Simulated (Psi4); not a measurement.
# QCISD/6-31G(d) (Cartesian functions) run of C2H− (SMILES [C-]#C)

Aim: the energy difference between two shapes of C2H− at QCISD/6-31G* (Cartesian functions), from 2 runs. 

The results are computed with Psi4 1.11.

## (1) The system as given

C2H−: 3 atoms, total charge -1, spin state singlet. SMILES: `[C-]#C`. The shape is that of a PBE0-D4/def2-TZVPD optimisation.

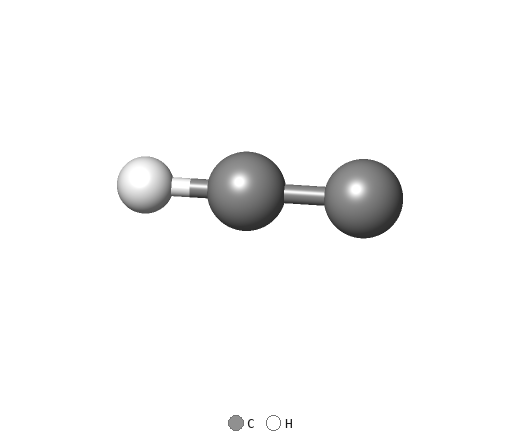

Viewed from a chosen angle; carbon grey, hydrogen white.

## (2) The energy at QCISD/6-31G(d) (Cartesian functions)

Input file job.dat:

```
memory 1600 mb

molecule {
  -1 1
  C      0.629700     0.896400     0.445600
  C     -0.029800    -0.042400    -0.020900
  H     -0.599900    -0.854000    -0.424700
  symmetry c1
  no_reorient
  no_com
}

set {
  basis 6-31G*
  reference rhf
  scf_type pk
}

E, wfn = energy("qcisd", return_wfn=True)
```

The run is started by

```bash
$ psi4 -i job.dat -o job.out -n 1
```

job.out:

```text
[...]
  Running in c1 symmetry.
[...]
  Nuclear repulsion =   19.721480042233345
[...]
  Multiplicity = 1
[...]
  Nalpha       = 7
  Nbeta        = 7
[...]
    Number of basis functions: 32
[...]
   @RHF iter   1:   -76.09136383076547   -8.81783e-01   1.12508e-02 DIIS/ADIIS
[...]
   @RHF iter  10:   -76.17562562118209   -5.40012e-13   2.39715e-09 DIIS
[...]
    Orbital Energies [Eh]
    ---------------------
    Doubly Occupied:
       1A    -10.910797     2A    -10.904319     3A     -0.691412
       4A     -0.433457     5A     -0.123237     6A     -0.084081
       7A     -0.084081
[...]
  @RHF Final Energy:   -76.17562562118209
   => Energetics <=
    Nuclear Repulsion Energy =             19.7214800422333454
    One-Electron Energy =                -145.3314439037967816
    Two-Electron Energy =                  49.4343382403813436
    Total Energy =                        -76.1756256211820926
[...]
 Multipole Moments:
 ------------------------------------------------------------------------------------
     Multipole            Electronic (a.u.)      Nuclear  (a.u.)        Total (a.u.)
 ------------------------------------------------------------------------------------
 L = 1.  Multiply by 2.5417464519 to convert [e a0] to [Debye]
 Dipole X            :         -6.7315203            5.6682335           -1.0632868
 Dipole Y            :         -9.5827915            8.0691306           -1.5136609
 Dipole Z            :         -4.7655630            4.0128334           -0.7527296
 Magnitude           :                                                    1.9970854
[...]
      * MP2 total energy:                    -76.432074617849
[...]
      * MP3 total energy:                    -76.440701579216
[...]
      * QCISD total energy:                  -76.447442083736
[...]
```

Wall time 2.4 s (1 thread of AMD EPYC 7B13 (Zen 3), shared host); peak memory 0.19 GiB.

## (3) The distorted shape

Input file c2h.xyz:

```xyz
3
C2H
C      0.616225     0.842463     0.453770
C     -0.044819    -0.019408    -0.020554
H     -0.604125    -0.866595    -0.419213
```

Input file calc.py:

```python
import psi4

psi4.set_memory(1600000000)
psi4.set_num_threads(1)
psi4.set_output_file('run.log', False)

with open('c2h.xyz') as f:
    atoms = ''.join(f.readlines()[2:])
mol = psi4.geometry('-1 1\n' + atoms + 'symmetry c1\nno_reorient\nno_com')

psi4.set_options({
    'basis': '6-31G*',
    'reference': 'rhf',
    'scf_type': 'pk',
})

result = psi4.energy('qcisd', molecule=mol)
print('E =', round(result, 9))
for k, v in sorted(psi4.core.scalar_variables().items()):
    print(f'{k:45s} {v:18.10f}')
```

The run is started by

```bash
$ python calc.py
```

run.log:

```text
[...]
  Running in c1 symmetry.
[...]
  Nuclear repulsion =   20.380374610463686
[...]
  Multiplicity = 1
[...]
  Nalpha       = 7
  Nbeta        = 7
[...]
    Number of basis functions: 32
[...]
   @RHF iter   1:   -76.07350369654829   -7.96544e-01   1.22718e-02 ADIIS/DIIS
[...]
   @RHF iter  11:   -76.17133376621565   -4.54747e-12   6.80800e-09 DIIS
[...]
    Orbital Energies [Eh]
    ---------------------
    Doubly Occupied:
       1A    -10.899609     2A    -10.884287     3A     -0.705131
       4A     -0.424622     5A     -0.114297     6A     -0.094172
       7A     -0.094161
[...]
  @RHF Final Energy:   -76.17133376621565
   => Energetics <=
    Nuclear Repulsion Energy =             20.3803746104636865
    One-Electron Energy =                -146.6708587286005354
    Two-Electron Energy =                  50.1191503519211921
    Total Energy =                        -76.1713337662156533
[...]
 Multipole Moments:
 ------------------------------------------------------------------------------------
     Multipole            Electronic (a.u.)      Nuclear  (a.u.)        Total (a.u.)
 ------------------------------------------------------------------------------------
 L = 1.  Multiply by 2.5417464519 to convert [e a0] to [Debye]
 Dipole X            :         -6.3961174            5.3371743           -1.0589431
 Dipole Y            :         -9.2036555            7.6944640           -1.5091915
 Dipole Z            :         -4.9002849            4.1197598           -0.7805251
 Magnitude           :                                                    2.0020587
[...]
      * MP2 total energy:                    -76.422772784242
[...]
      * MP3 total energy:                    -76.433291545189
[...]
      * QCISD total energy:                  -76.438938396565
[...]
```

Run time: 2.2 s. Hardware: 1 thread of AMD EPYC 7B13 (Zen 3), shared host; peak memory 0.19 GiB.

## (4) Summary of results

At QCISD/6-31G* (Cartesian functions):

| quantity | value |
| --- | --- |
| first shape: total energy | -76.44744 Eh |
| first shape: HOMO energy (Hartree–Fock orbitals) | -2.29 eV |
| first shape: LUMO energy (Hartree–Fock orbitals) | 13.40 eV |
| first shape: HOMO–LUMO gap (to an unbound level, set by the basis) | 15.69 eV |
| first shape: correlation energy | -271.8 mEh |
| first shape: T1 diagnostic | 0.014 |
| distorted shape: total energy | -76.43894 Eh |
| distorted shape: HOMO energy (Hartree–Fock orbitals) | -2.56 eV |
| distorted shape: LUMO energy (Hartree–Fock orbitals) | 13.31 eV |
| distorted shape: HOMO–LUMO gap (to an unbound level, set by the basis) | 15.87 eV |
| distorted shape: correlation energy | -267.6 mEh |
| distorted shape: T1 diagnostic | 0.013 |
| energy change with the atoms displaced | 0.231 eV |

What this shows: With the atoms displaced the energy rises by 0.23 eV (5.3 kcal/mol). The first shape isn't relaxed at this level, so the change isn't measured from a minimum.
